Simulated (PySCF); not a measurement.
F2H5NOSi2 (SMILES O[Si](F)(F)N[SiH3])

```yaml
atoms:
  - { symbol: Si, position_ang: [1.1486, 0.1760, 0.3865] }
  - { symbol: N, position_ang: [-0.2319, -0.4416, -0.3769] }
  - { symbol: Si, position_ang: [-1.9138, 0.0353, -0.2649] }
  - { symbol: O, position_ang: [2.4340, -0.6725, -0.1571] }
  - { symbol: F, position_ang: [1.0418, 0.1019, 1.9924] }
  - { symbol: F, position_ang: [1.3370, 1.7545, 0.1194] }
  - { symbol: H, position_ang: [-0.0323, -1.2088, -1.0130] }
  - { symbol: H, position_ang: [-2.6810, -0.9130, -1.1235] }
  - { symbol: H, position_ang: [-2.4049, -0.0459, 1.1423] }
  - { symbol: H, position_ang: [-2.1271, 1.4316, -0.7492] }
  - { symbol: H, position_ang: [3.3052, -0.4567, 0.1863] }
```

Geometry: PBE0-D3(BJ)/def2-SVP.

Method: PySCF, PBE0/pcSseg-2, SCF density, gas phase, non-relativistic.

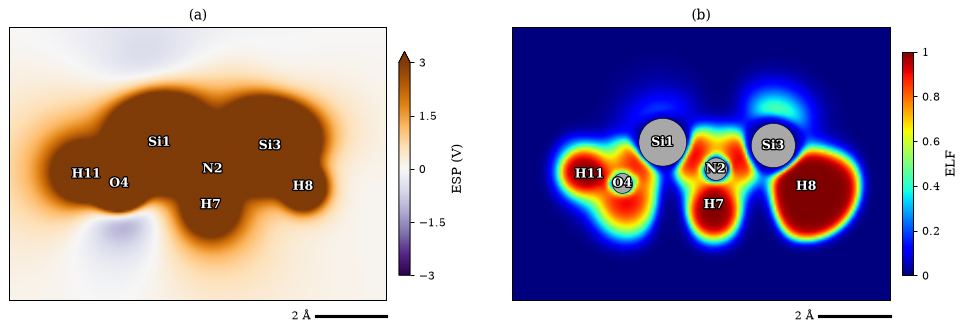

Figure 1. (a) molecular electrostatic potential; (b) electron localisation function on the plane of atoms N2, Si3 and H8. Grey discs cover the atomic cores in the ELF map.

Q: Read the bonding off the picture.

A: The plane passes through Si, N, O and H nuclei.
Si–O (1.63 Å): the ELF peaks at about 0.85 between the atoms, as expected for a polar covalent bond.
Si–N (1.69 Å): the ELF peaks at about 0.90 between the atoms (a shared but strongly polarised pair).
O–H (0.96 Å): the ELF climbs to about 1 towards the hydrogen, as it does in any bond to H (a covalent bond by its length).
Si–N (1.75 Å): the ELF peaks at about 0.90 between the atoms; a polar covalent bond.
N–H (1.02 Å): the ELF climbs to about 1 towards the hydrogen (an ordinary covalent bond to hydrogen).
The ELF also peaks beside O4, away from the bonds: lone-pair regions.
In this plane, outside the dense part of the molecule, the potential is most negative (−1.1 V) near O4.

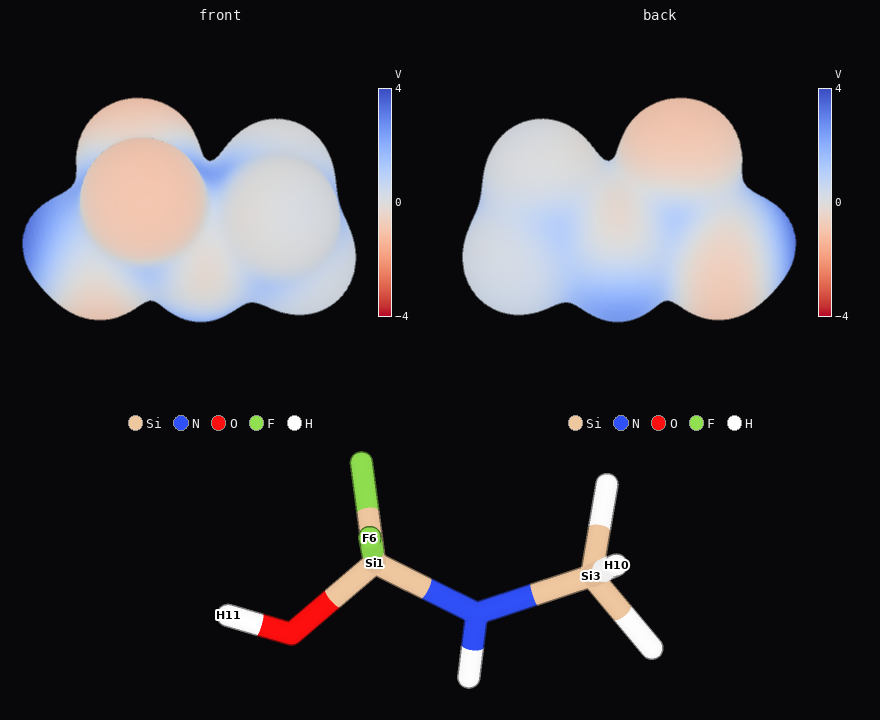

Figure 2. The electrostatic potential painted on the density surface at 0.002 e/bohr³, seen from the front and from behind; red is negative and blue positive. The bare structure is drawn below in the same view.

Q: Which sites attract a positive test charge, and which a negative one?

A: A positive charge is drawn to the negative regions and a negative charge to the positive ones. The most negative region (about −0.9 V) lies over F5 and F6, the most positive (about +3.1 V) over H11.

The PBE0/pcSseg-2 NMR shielding run behind this (11 atoms in its input) took 74 s (wall time) on one thread of Arm Neoverse N1, with a peak memory of 1.2 GiB. The host was shared, so the time is rough.
